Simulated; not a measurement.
# How the atoms sit in PtGe

PtGe, orthorhombic, space group Pmma (No. 51); a = 4.996 Å, b = 3.021 Å and c = 4.277 Å. This is the relaxed structure, by r²SCAN.

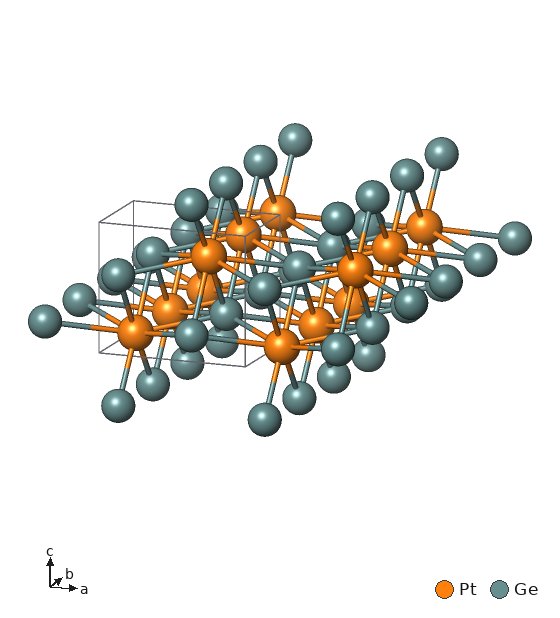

Thin lines mark the conventional cell. Atoms beyond the cell are drawn where they complete the neighbours of those inside.

Each Pt has eight Ge neighbours, four at 2.54–2.70 Å and four at 2.96 Å. Each Ge is bound to eight Pt. The bonds link all atoms into one three-dimensional net.

With 2 formula units in a cell of 64.6 Å³ the density is 13.77 g/cm³. The structure was constructed for the calculation and doesn't come from an experiment.

The run (cell relaxation, r2SCAN, GePt, 4 atoms, k-mesh 8×14×10, cutoff 500 eV) took 6 min on 4 threads of Arm Neoverse N1, shared host.
